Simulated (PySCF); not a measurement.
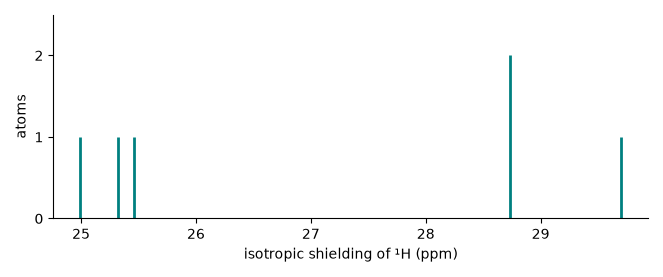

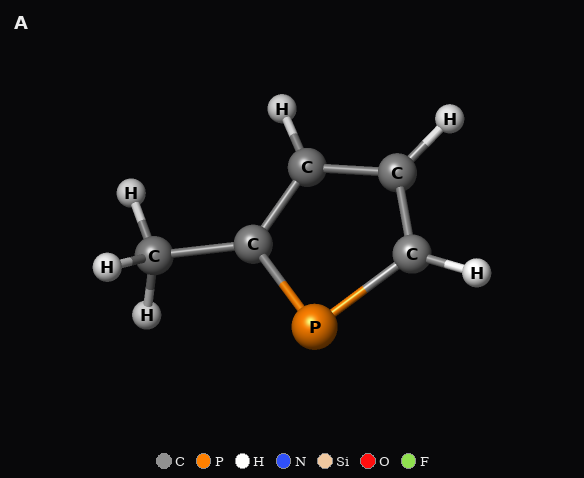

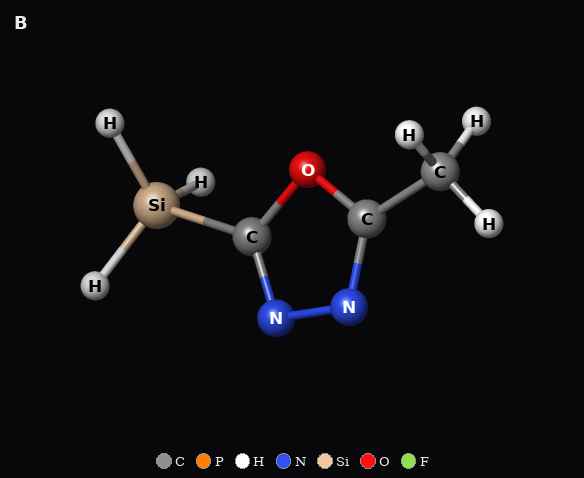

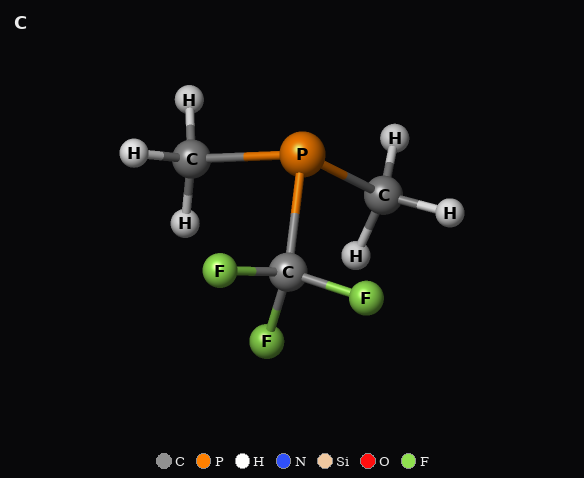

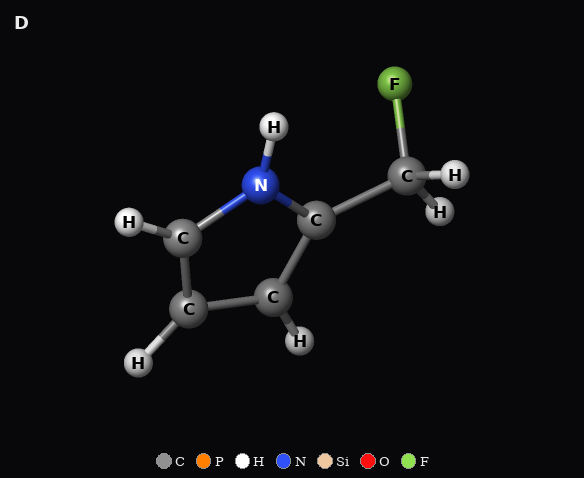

The sticks are computed shieldings of one of the molecules, for one fixed geometry (GFN2-xTB) with near-equal lines merged to their mean. Low shielding means a high chemical shift. Method: GIAO PBE0/pcSseg-1 NMR shielding, non-relativistic, gas phase (PySCF 2.14.0).

Match the spectrum to a structure.

Answer. A, `Cc1ccc[p-]1`. Its 6 H atoms give lines at 24.99, 25.32, 25.46, 28.74 (2 atoms), 29.70 ppm.

The geometry is semi-empirical. Around P, Si such bond lengths and angles can be off by a tenth of an ångström or more and by several degrees, and values that hang on the shape move with them.

Cost: 4 timed runs behind this (PBE0/pcSseg-1 NMR shielding; inputs of 12 to 13 atoms) needed 46 to 61 s of wall time each, on one thread (processor not recorded).
